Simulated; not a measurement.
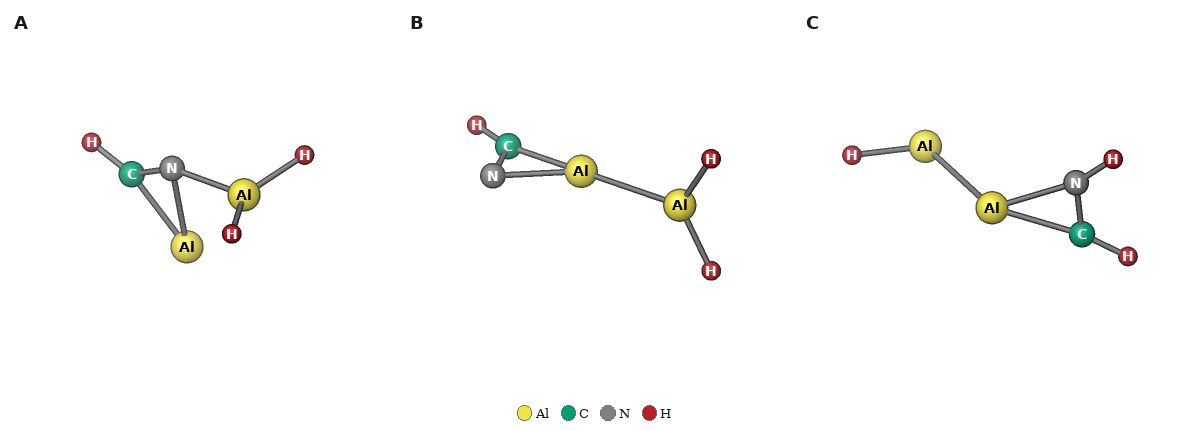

3 stationary structures of one formula. Geometries: PBE0-D4/def2-TZVP. Electronic energies: RHF-CCSD(T) (frozen core)/def2-TZVPP, without zero-point energy. No frequency run is at hand to confirm each as a minimum. Each is one conformer, not always the lowest.

Rank them by energy, lowest first.

A is lowest (Cs); B lies 33.8 kcal/mol above it (Cs), C lies 36.4 kcal/mol above it (C1).

Time and hardware: 3 timed runs behind this (CCSD(T)/def2-TZVPP; inputs of 7 atoms) needed 38 to 41 s of wall time each, on 2 threads of Arm Neoverse V1. The hosts were shared, and the program was a development build.
